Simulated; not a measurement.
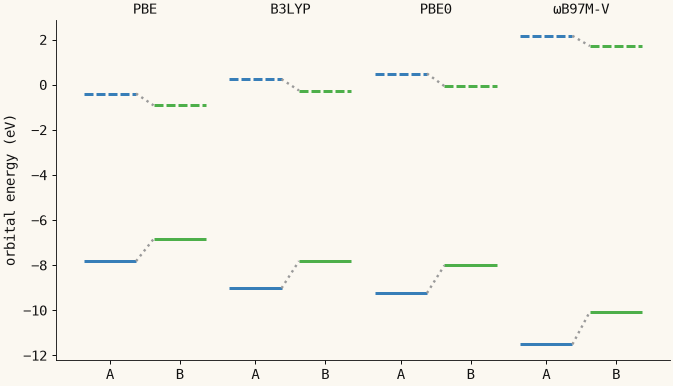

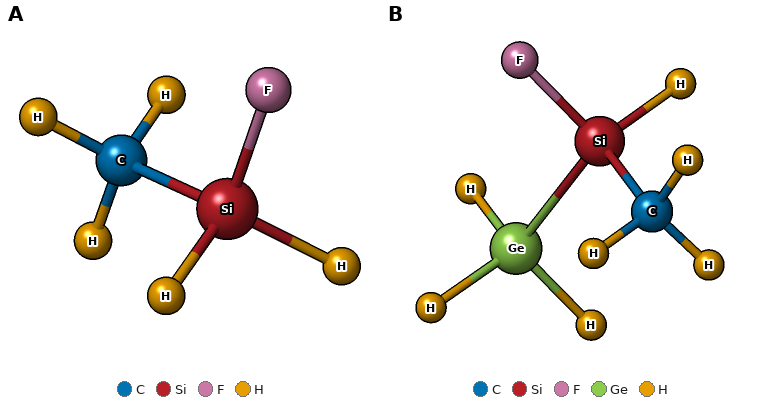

One change: A, CH₅FSi (SMILES C[SiH2]F), becomes B, CH₇FGeSi (SMILES C[Si@H](F)[GeH3]). H on Si is replaced by GeH₃. HOMO (solid) and LUMO (dashed) computed in def2-TZVPP at PBE0-D4/def2-TZVP geometries, both minima by their frequencies, gas phase. Empty levels above zero depend strongly on the basis.

**What does the change do to HOMO and LUMO?**

PBE: the HOMO rises by 0.98 eV, the LUMO falls by 0.52 eV, and the separation goes from 7.43 to 5.93 eV. B3LYP: the HOMO rises by 1.20 eV, the LUMO falls by 0.50 eV, and the separation goes from 9.27 to 7.56 eV. PBE0: the HOMO rises by 1.23 eV, the LUMO falls by 0.56 eV, and the separation goes from 9.73 to 7.94 eV. ωB97M-V: the HOMO rises by 1.45 eV, the LUMO falls by 0.45 eV, and the separation goes from 13.68 to 11.78 eV.

**Do the functionals agree on the effect?**

They agree on the direction for both levels; the HOMO shift lies between 0.98 and 1.45 eV and the LUMO shift between −0.56 and −0.45 eV, while the separations themselves differ by up to 6.2 eV between functionals.
